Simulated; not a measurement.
**Single-point calculation, with input and output: AlB32N32 (charge +2) (part 1 of 2)**

- system: AlB32N32 (defect cell, 65 atoms in the cell, total charge +2)
- method: DFT, HSE06, PAW, plane waves (unnamed code)

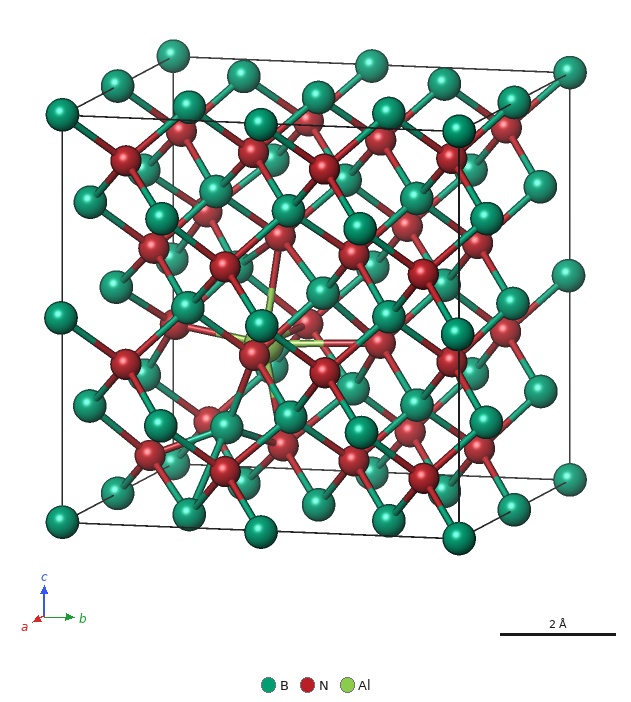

*The structure as given in the input (ball-and-stick view of the cell of the calculation, seen slightly off an axis). An atom can appear more than once, as a periodic image.*

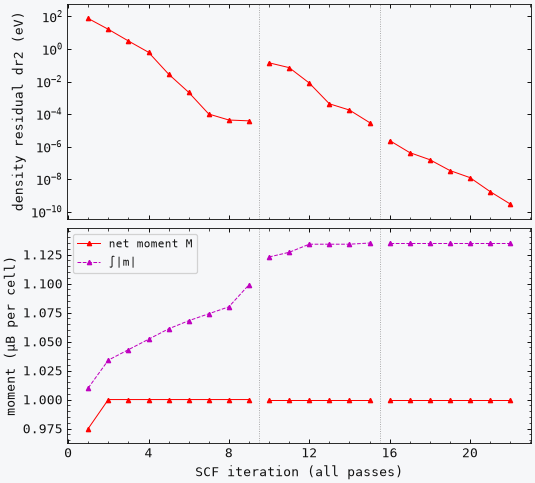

*Convergence of the self-consistent field: density residual dr2 and magnetic moment against the SCF iteration. The run starts with a semilocal functional; after that each stretch between dotted lines is one SCF of the hybrid functional between two exact rebuilds of the exchange operator by the outer loop. Early passes are stopped at a loose threshold.*

The passes take 9, 6 and 7 iterations. The net moment stays at 1.0 μB per cell.

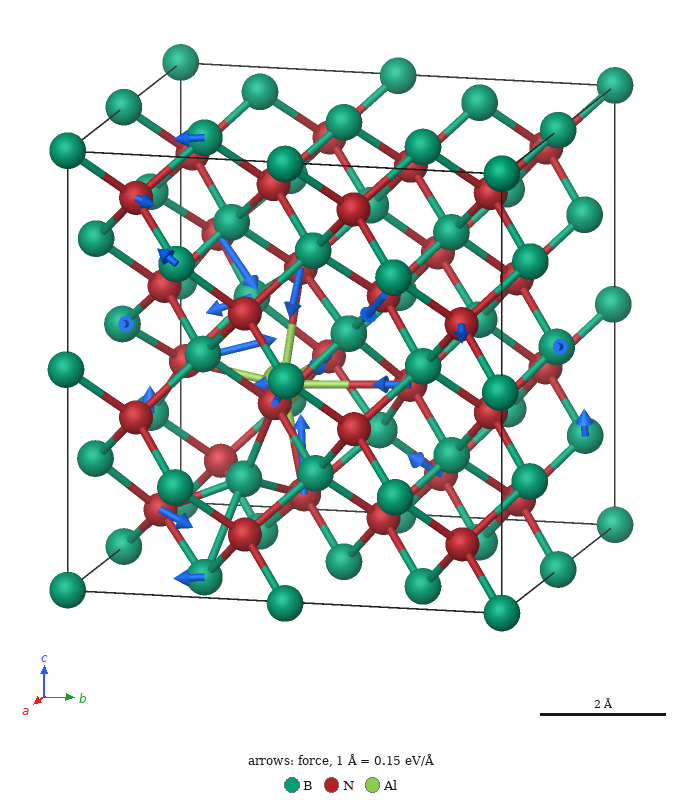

*Forces on the atoms as blue arrows (ball-and-stick view of the cell of the calculation, seen slightly off an axis); the smallest are left out.*

The largest act on N49 (0.23 eV/Å); N34 (0.20 eV/Å); N41, N61 (0.19 eV/Å); N40 (0.14 eV/Å), among others. Atoms are counted from 1 in the order of the input and aren't labelled in the picture. 

The input that produced these results follows, with the program's output.

**The input**
```yaml
crystal:
  lattice:
    - [7.211591, 0.000000, 0.000000]
    - [0.000000, 7.211591, 0.000000]
    - [0.000000, 0.000000, 7.211591]
  atoms:
    - { symbol: B, position: [0.998899, 0.999878, 0.000690] }
    - { symbol: B, position: [0.993105, 0.994472, 0.501067] }
    - { symbol: B, position: [0.999577, 0.500635, 0.996713] }
    - { symbol: B, position: [0.997330, 0.502191, 0.502441] }
    - { symbol: B, position: [0.499172, 0.999192, 0.999369] }
    - { symbol: B, position: [0.495988, 0.995053, 0.505086] }
    - { symbol: B, position: [0.505260, 0.507585, 0.992625] }
    - { symbol: B, position: [0.510614, 0.520213, 0.513528], spin: 0.091 }
    - { symbol: B, position: [0.247805, 0.247168, 0.996719] }
    - { symbol: B, position: [0.223800, 0.222419, 0.523757], spin: 0.091 }
    - { symbol: B, position: [0.249900, 0.753429, 0.998829] }
    - { symbol: B, position: [0.245167, 0.751330, 0.504169] }
    - { symbol: B, position: [0.754826, 0.251229, 0.994395] }
    - { symbol: B, position: [0.752445, 0.247258, 0.501373] }
    - { symbol: B, position: [0.750599, 0.753440, 0.998661] }
    - { symbol: B, position: [0.750608, 0.753605, 0.499358] }
    - { symbol: B, position: [0.244331, 0.995028, 0.252871] }
    - { symbol: B, position: [0.247764, 0.994665, 0.756015] }
    - { symbol: B, position: [0.236806, 0.519301, 0.239140], spin: 0.091 }
    - { symbol: B, position: [0.247072, 0.502245, 0.751921] }
    - { symbol: B, position: [0.749839, 0.999073, 0.249974] }
    - { symbol: B, position: [0.748369, 0.000113, 0.750240] }
    - { symbol: B, position: [0.756772, 0.507452, 0.244116] }
    - { symbol: B, position: [0.752783, 0.500966, 0.749783] }
    - { symbol: B, position: [0.998228, 0.247686, 0.246896] }
    - { symbol: B, position: [0.994371, 0.249596, 0.754817] }
    - { symbol: B, position: [0.995823, 0.752973, 0.250562] }
    - { symbol: B, position: [0.998233, 0.750074, 0.751058] }
    - { symbol: B, position: [0.566134, 0.293079, 0.182538], spin: 0.091 }
    - { symbol: B, position: [0.502126, 0.248106, 0.750937] }
    - { symbol: B, position: [0.502406, 0.754896, 0.247044] }
    - { symbol: B, position: [0.498715, 0.753341, 0.753629] }
    - { symbol: N, position: [0.125643, 0.125147, 0.126205] }
    - { symbol: N, position: [0.110742, 0.115597, 0.639234] }
    - { symbol: N, position: [0.120718, 0.630992, 0.121457] }
    - { symbol: N, position: [0.123741, 0.624526, 0.626122] }
    - { symbol: N, position: [0.633340, 0.118669, 0.116695] }
    - { symbol: N, position: [0.623584, 0.125328, 0.624240] }
    - { symbol: N, position: [0.626695, 0.630482, 0.123150] }
    - { symbol: N, position: [0.628936, 0.631391, 0.629435] }
    - { symbol: N, position: [0.376909, 0.382384, 0.113743], spin: 0.091 }
    - { symbol: N, position: [0.373915, 0.374098, 0.628005], spin: 0.091 }
    - { symbol: N, position: [0.374229, 0.876524, 0.126804] }
    - { symbol: N, position: [0.373256, 0.871442, 0.630045] }
    - { symbol: N, position: [0.880248, 0.377012, 0.123022] }
    - { symbol: N, position: [0.874889, 0.375379, 0.624862] }
    - { symbol: N, position: [0.874603, 0.876342, 0.125757] }
    - { symbol: N, position: [0.872181, 0.874156, 0.626226] }
    - { symbol: N, position: [0.352042, 0.103586, 0.397375], spin: 0.091 }
    - { symbol: N, position: [0.374771, 0.124988, 0.875495] }
    - { symbol: N, position: [0.375026, 0.626714, 0.375348], spin: 0.091 }
    - { symbol: N, position: [0.374884, 0.627727, 0.874050] }
    - { symbol: N, position: [0.874318, 0.124810, 0.375192] }
    - { symbol: N, position: [0.874963, 0.125214, 0.874972] }
    - { symbol: N, position: [0.875885, 0.627374, 0.375067] }
    - { symbol: N, position: [0.875117, 0.625876, 0.874898] }
    - { symbol: N, position: [0.121852, 0.373047, 0.376096], spin: 0.091 }
    - { symbol: N, position: [0.125034, 0.375405, 0.874958] }
    - { symbol: N, position: [0.119795, 0.871266, 0.376519] }
    - { symbol: N, position: [0.123714, 0.874103, 0.877733] }
    - { symbol: N, position: [0.635970, 0.382250, 0.373072], spin: 0.091 }
    - { symbol: N, position: [0.626928, 0.377308, 0.869686] }
    - { symbol: N, position: [0.623164, 0.876616, 0.375782] }
    - { symbol: N, position: [0.624268, 0.876574, 0.875261] }
    - { symbol: Al, position: [0.386170, 0.336741, 0.364060], spin: 0.091 }
  symmetry: { detect: false }
kpoints:
  mp_grid: { grid: [1, 1, 1], shift: [0.25, 0.25, 0.25] }
hamiltonian:
  xc: hse06
total_charge: 2
magnetization:
  spin_polarized: true
scf:
  occupations: { method: fermi_dirac, width: 0.01 }
output:
  forces: true
  eigenvalues: true
  populations: true
  charged_corrections: { epsilon: 7.1 }
  eigenstates: { kpoints: [[0.25, 0.25, 0.25]], e_range: [-6.0, 6.0], localisation: true }
```

Launch command:
```bash
dft run in.yaml --threads 4 --pin off --max-ram 42750MiB --runs-dir r --events-out ev --progress --plain --backend cuda --devices 0, --max-vram 37GiB
```

**Log**
```
Pseudopotentials: kind: paw
Functional definition: HSE06
  parameter a = 0.25
  parameter omega = 0.11/bohr
  exchange = pbe_x - a*pbe_x_sr(omega) + a*exact_x_sr(omega)
  correlation = pbe_c
Crystal: 65 atoms, lattice volume = 375.054 Å³
Basis set: ecut = 420 eV, 7249 PW (Γ), exchange–correlation on 100×100×100 points (8 copies of the dense FFT grid, shifted against one another)
Bands: 195, of which v1, the nominal top of the filled ones, is band 129 counted from 1 (128 counted from 0)
Symmetry: 1 space group operations
k-points: 1
Non-local potential: B, projectors of the file, l = 0: 2, l = 1: 2, l = 2: 1
Non-local potential: N, projectors of the file, l = 0: 2, l = 1: 2, l = 2: 1
Non-local potential: Al, projectors of the file, l = 0: 2, l = 1: 2, l = 2: 1
PAW form: soft (Blöchl's): semilocal exchange-correlation on the pseudo side does not see the compensation charge
PAW frozen core: B, regenerated for the run's functional, and the local potential with it (the file was generated under x = pbe(κ = 0.804, μ = 0.2195149727645171), c = pbe(β = 0.06672455060314922))
PAW frozen core: N, regenerated for the run's functional, and the local potential with it (the file was generated under x = pbe(κ = 0.804, μ = 0.2195149727645171), c = pbe(β = 0.06672455060314922))
PAW frozen core: Al, regenerated for the run's functional, and the local potential with it (the file was generated under x = pbe(κ = 0.804, μ = 0.2195149727645171), c = pbe(β = 0.06672455060314922))
PAW one-centre angular grid: B, 110 points (default); XC on 64 Gauss nodes
PAW one-centre angular grid: N, 110 points (default); XC on 64 Gauss nodes
PAW one-centre angular grid: Al, 110 points (default); XC on 64 Gauss nodes
Initial density: superposition of atomic densities (chi_scale 0.1, normalization cell, long waves kept (reshape's long-wave potential 0.12 eV rms))
Starting moments: Σ|m| = 1.001 μB on 11 of 65 sites
Initial wavefunctions: pseudopotential atomic-orbital guess
Functional: x = pbe(κ = 0.804, μ = 0.2195149727645171), c = pbe(β = 0.06672455060314922), warm-up for x = pbe(κ = 0.804, μ = 0.2195149727645171) + 0.25 (exact − pbe) at short range (hse, ω = 0.20786987370883472 Å⁻¹), c = pbe(β = 0.06672455060314922); HSE06 as pw.x's `hse` composes it (authors' and Libxc's form: `xc: wpbeh`)
iter 1 solved again at ethr=2.93e-2 eV; its pass at ethr=1.00e-1 eV (dr2=7.54e1 eV) is discarded
SCF iter   1: F=—  HF=-17929.003014 eV  |F-HF|=—  |Δ(HF+E_count)|=         —  Δρ=7.86e-2 (↑7.83e-2 ↓7.86e-2)  dr2=7.54e1  dr2_m=1.93e-1  M=0.975 μB ∫|m|=1.010 μB  β_m=0.30  ethr=2.93e-2  ⟨swp⟩=2.0  Hψ=2214  notcnv=0
preconditioner: auto → none  [insulator: Δε(μ)=0.087 eV  Ē_g=18.204 eV  σ=0.010 eV  W_gap=0.97  n_scr=92 (ndim 8)  ℏωp=30.7 eV  f_vac=0.000  D(μ)=2.49/eV (n_scr^D=6)]
SCF iter   2: F=—  HF=-17907.857647 eV  |F-HF|=—  |Δ(HF+E_count)|=    2.11e1  Δρ=3.99e-2 (↑3.97e-2 ↓3.99e-2)  dr2=1.63e1  dr2_m=9.83e-2  M=1.000 μB ∫|m|=1.034 μB  β_m=0.30  ethr=2.93e-2  ⟨swp⟩=2.0  Hψ=780  notcnv=0
SCF iter   3: F=—  HF=-17904.370602 eV  |F-HF|=—  |Δ(HF+E_count)|=    3.49e0  Δρ=2.05e-2 (↑2.05e-2 ↓2.04e-2)  dr2=3.13e0  dr2_m=5.13e-2  M=1.000 μB ∫|m|=1.043 μB  β_m=0.30  ethr=6.33e-3  ⟨swp⟩=5.0  Hψ=1078  notcnv=0
SCF iter   4: F=—  HF=-17903.980859 eV  |F-HF|=—  |Δ(HF+E_count)|=   3.90e-1  Δρ=7.60e-3 (↑7.41e-3 ↓7.60e-3)  dr2=6.32e-1  dr2_m=3.08e-2  M=1.000 μB ∫|m|=1.052 μB  β_m=0.30  ethr=1.22e-3  ⟨swp⟩=3.0  Hψ=1079  notcnv=0
iter 5 solved again at ethr=1.18e-5 eV; its pass at ethr=2.46e-4 eV (dr2=3.03e-2 eV) is discarded
SCF iter   5: F=—  HF=-17903.805690 eV  |F-HF|=—  |Δ(HF+E_count)|=   1.75e-1  Δρ=2.91e-3 (↑2.91e-3 ↓2.86e-3)  dr2=2.87e-2  dr2_m=1.73e-2  M=1.000 μB ∫|m|=1.061 μB  β_m=0.30  ethr=1.18e-5  ⟨swp⟩=7.5  Hψ=1857  notcnv=0  defer=2
SCF iter   6: F=—  HF=-17903.817896 eV  |F-HF|=—  |Δ(HF+E_count)|=   1.22e-2  Δρ=1.85e-3 (↑1.85e-3 ↓1.77e-3)  dr2=2.18e-3  dr2_m=1.00e-2  M=1.000 μB ∫|m|=1.068 μB  β_m=0.30  ethr=1.12e-5  ⟨swp⟩=5.5  Hψ=1039  notcnv=0
SCF iter   7: F=—  HF=-17903.826421 eV  |F-HF|=—  |Δ(HF+E_count)|=   8.52e-3  Δρ=1.33e-3 (↑1.33e-3 ↓1.29e-3)  dr2=1.01e-4  dr2_m=5.86e-3  M=1.000 μB ∫|m|=1.074 μB  β_m=0.30  ethr=8.47e-7  ⟨swp⟩=4.5  Hψ=1091  notcnv=0
Mixer restart at iter 7: flushing history
spin-set hold released at iteration 7 (site moments contracting): the magnetisation degrees of freedom join the quasi-Newton model from the next iteration; the mixer history was flushed
SCF iter   8: F=—  HF=-17903.831542 eV  |F-HF|=—  |Δ(HF+E_count)|=   5.12e-3  Δρ=1.01e-3 (↑1.01e-3 ↓9.83e-4)  dr2=4.33e-5  dr2_m=3.41e-3  M=1.000 μB ∫|m|=1.080 μB  β_m=0.65  ethr=3.92e-8  ⟨swp⟩=5.0  Hψ=959  notcnv=0
SCF iter   9: F=-17903.838862 eV  HF=-17903.838885 eV  |F-HF|=2.23e-5  |Δ(HF+E_count)|=   7.34e-3  Δρ=7.16e-5 (↑6.77e-5 ↓7.16e-5)  dr2=3.85e-5  dr2_m=1.07e-5  M=1.000 μB ∫|m|=1.099 μB  ethr=1.68e-8  ⟨swp⟩=6.0  Hψ=1489  notcnv=0
SCF 1 stopped early in 9 iterations: F = -17903.838862 eV  dr2 = 3.85e-5
  greatest PAW one-centre occupation: 0.799 electrons in one spin orbital (limit 2), on the N atom at site 48 (counted from 0), in its partial waves of l = 0
Initial density: handed on by an earlier stage of this run
Starting moments: Σ|m| = 1.001 μB on 11 of 65 sites; this step starts from the density that it was given
Initial wavefunctions: those handed on with the density
Functional: x = pbe(κ = 0.804, μ = 0.2195149727645171) + 0.25 (exact − pbe) at short range (hse, ω = 0.20786987370883472 Å⁻¹), c = pbe(β = 0.06672455060314922); HSE06 as pw.x's `hse` composes it (authors' and Libxc's form: `xc: wpbeh`)
Exchange kernel: α = 0.2500, screened, ω = 0.2079 Å⁻¹, Wigner–Seitz truncation, v(0) = 710.6192 eV·Å³, q-mesh 1×1×1, nearest image of the exchange supercell L = 7.21 Å, pair-density grid 36×36×36, without the augmentation charges, whose exchange is taken in its separable form (sized by the pseudopotential files, 50×50×50 at the most)
Frozen-core exchange: fock
SCF iter   1: F=—  HF=-17910.122281 eV  |F-HF|=—  |Δ(HF+E_count)|=         —  Δρ=4.51e-3 (↑4.51e-3 ↓4.47e-3)  dr2=1.42e-1  dr2_m=6.88e-4  M=1.000 μB ∫|m|=1.123 μB  β_m=0.30  ethr=1.50e-7  ⟨swp⟩=11.0  Hψ=2548  notcnv=0
preconditioner: auto → none  [insulator: Δε(μ)=2.345 eV  Ē_g=20.118 eV  σ=0.010 eV  W_gap=1.00  n_scr=92 (ndim 8)  ℏωp=30.7 eV  f_vac=0.000  D(μ)=0.00/eV (n_scr^D=0)]
SCF iter   2: F=—  HF=-17910.161163 eV  |F-HF|=—  |Δ(HF+E_count)|=   3.89e-2  Δρ=3.37e-3 (↑3.37e-3 ↓3.32e-3)  dr2=7.19e-2  dr2_m=6.17e-4  M=1.000 μB ∫|m|=1.127 μB  β_m=0.57  ethr=1.50e-7  ⟨swp⟩=6.0  Hψ=1653  notcnv=0
SCF iter   3: F=—  HF=-17910.129564 eV  |F-HF|=—  |Δ(HF+E_count)|=   3.16e-2  Δρ=7.66e-4 (↑7.66e-4 ↓7.63e-4)  dr2=8.16e-3  dr2_m=3.26e-5  M=1.000 μB ∫|m|=1.134 μB  β_m=0.56  ethr=1.50e-7  ⟨swp⟩=6.0  Hψ=1649  notcnv=0
SCF iter   4: F=—  HF=-17910.126248 eV  |F-HF|=—  |Δ(HF+E_count)|=   3.32e-3  Δρ=1.94e-4 (↑1.92e-4 ↓1.94e-4)  dr2=4.32e-4  dr2_m=1.32e-5  M=1.000 μB ∫|m|=1.134 μB  β_m=0.59  ethr=1.50e-7  ⟨swp⟩=5.0  Hψ=1471  notcnv=0
SCF iter   5: F=—  HF=-17910.126203 eV  |F-HF|=—  |Δ(HF+E_count)|=   4.48e-5  Δρ=1.02e-4 (↑1.02e-4 ↓1.01e-4)  dr2=1.78e-4  dr2_m=4.05e-6  M=1.000 μB ∫|m|=1.134 μB  β_m=0.52  ethr=1.50e-7  ⟨swp⟩=5.0  Hψ=905  notcnv=0
SCF iter   6: F=-17910.126122 eV  HF=-17910.126145 eV  |F-HF|=2.28e-5  |Δ(HF+E_count)|=   5.82e-5  Δρ=5.17e-5 (↑5.17e-5 ↓5.08e-5)  dr2=3.03e-5  dr2_m=1.53e-6  M=1.000 μB ∫|m|=1.135 μB  ethr=6.71e-8  ⟨swp⟩=4.5  Hψ=676  notcnv=0
SCF 2 stopped early in 6 iterations: F = -17910.126122 eV  dr2 = 3.03e-5
  Residual-converged pass: ⟨swp⟩=4.0  Hψ=925  notcnv=0  max |occ|·‖R‖ = 5.9e-6 eV (tolerance 6.7e-6 eV)  dr2=2.91e-5  dr2_m=1.56e-6  dr2_onsite=1.33e-6  max |Δocc| = 0.0e0
  greatest PAW one-centre occupation: 0.802 electrons in one spin orbital (limit 2), on the N atom at site 48 (counted from 0), in its partial waves of l = 0
hybrid outer 1: dexx = +7.590e-2 eV, tail = 1.14e-4 eV
```

The HSE06 single point behind this (65 atoms in its input) needed 17 s on one NVIDIA H100 GPU, with 4 threads of AMD EPYC 7R13. The host was shared, and the unnamed code was a development build.
